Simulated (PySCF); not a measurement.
**C$_{5}$H$_{7}$BCl$_{2}$O$_{2}$ (SMILES C=C=C(CB(O)O)C(Cl)Cl): density, localisation and related maps**

```yaml
atoms:
  - { symbol: C, position_ang: [-2.2099, -1.8705, 0.3821] }
  - { symbol: C, position_ang: [-1.4426, -0.8558, 0.1538] }
  - { symbol: C, position_ang: [-0.6568, 0.1599, -0.0703] }
  - { symbol: C, position_ang: [0.4155, 0.1635, -1.1290] }
  - { symbol: B, position_ang: [1.8972, 0.0459, -0.5032] }
  - { symbol: O, position_ang: [2.1485, -0.5429, 0.6928] }
  - { symbol: O, position_ang: [2.9240, 0.5531, -1.2067] }
  - { symbol: C, position_ang: [-0.7547, 1.4220, 0.7299] }
  - { symbol: Cl, position_ang: [-1.2814, 1.1217, 2.4011] }
  - { symbol: Cl, position_ang: [-1.9125, 2.5542, -0.0440] }
  - { symbol: H, position_ang: [-1.9315, -2.6513, 1.0729] }
  - { symbol: H, position_ang: [-3.1657, -1.9799, -0.1057] }
  - { symbol: H, position_ang: [0.3331, 1.0748, -1.7217] }
  - { symbol: H, position_ang: [0.2458, -0.6734, -1.8076] }
  - { symbol: H, position_ang: [1.3965, -0.8913, 1.1709] }
  - { symbol: H, position_ang: [3.7839, 0.4390, -0.7992] }
  - { symbol: H, position_ang: [0.2037, 1.9430, 0.7738] }
```

Geometry: GFN2-xTB.

Level of theory: PBE0/pcSseg-1, SCF density, gas phase, non-relativistic (PySCF).

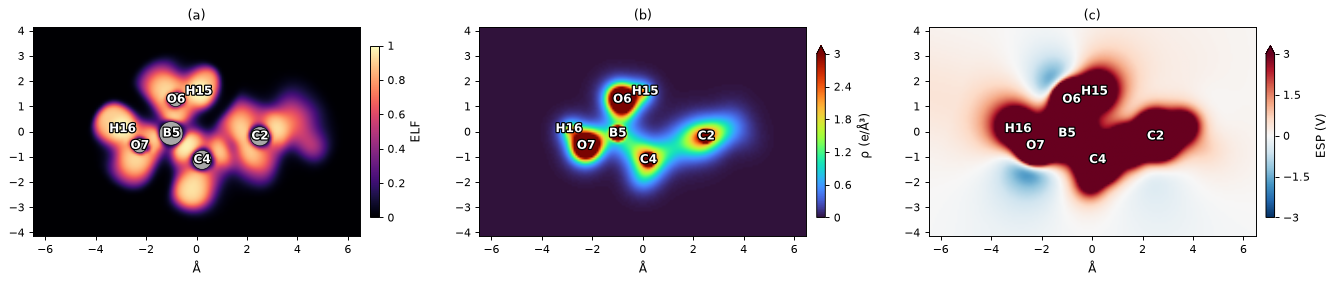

Figure 1. (a) electron localisation function; (b) total electron density; (c) electrostatic potential on the plane of atoms B5, O6 and H15. Grey discs cover the atomic cores in the ELF map.

Interpret the plot.

Atoms in the plane: C, B, O and H. B–O (1.34 Å): ρ at the midpoint is about 2.2 e/Å³; the ELF peaks at about 0.90 between the atoms; a short, strongly polar bond. C–B (1.61 Å): ρ at the midpoint is about 1.3 e/Å³; the ELF peaks at about 1 between the atoms (a covalent bond). O–H (0.96 Å): ρ is about 3.8 e/Å³ halfway; the ELF climbs to about 1 towards the hydrogen, as it does in any bond to H (an ordinary covalent bond to hydrogen). The ELF also peaks beside O7 and O6, away from the bonds: lone-pair regions. In this plane, outside the dense part of the molecule, the potential is most negative (−1.7 V) near O7.

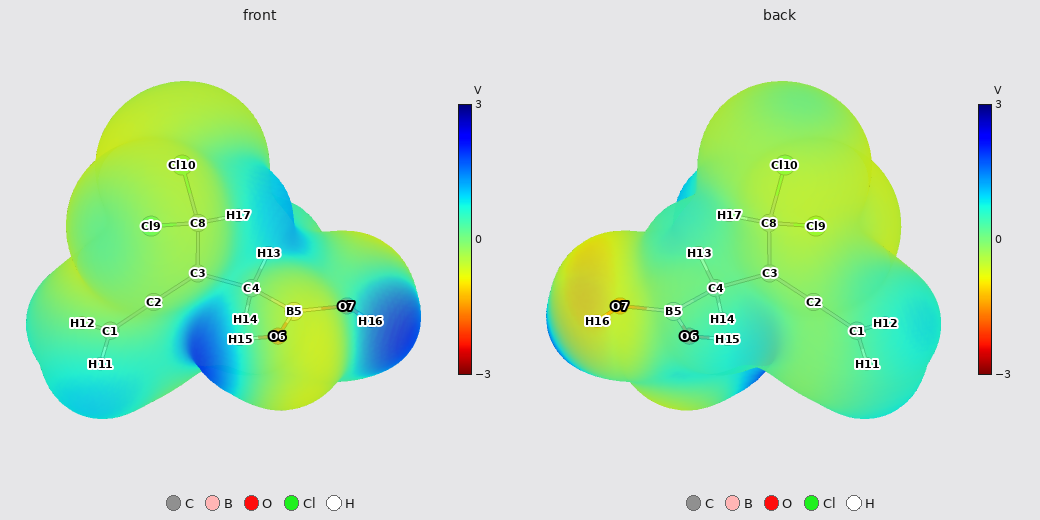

Figure 2. The electrostatic potential painted on the density surface at 0.001 e/bohr³, seen from the front and from behind; red is negative and blue positive.

Which sites attract a positive test charge, and which a negative one?

A positive charge is drawn to the negative regions and a negative charge to the positive ones. The most negative region (about −1.0 V, or −23 kcal/mol for a unit charge) lies over O7, the most positive (about +2.0 V, or +46 kcal/mol for a unit charge) over H15 and H16. Cl9 shows a σ-hole: about +0.2 V at the tip opposite its bond, against about −0.4 V, or −9 kcal/mol for a unit charge on its flanks. O7 is a likely acceptor of a hydrogen bond.

What dipole moment does the calculation give?

Its dipole moment is 2.39 D.

The PBE0/pcSseg-1 NMR shielding run behind this (17 atoms in its input) needed 1.8 min of wall time on one thread of Intel Xeon at 2.7 GHz, with a peak memory of 0.98 GiB. The host was shared, so the time is rough.
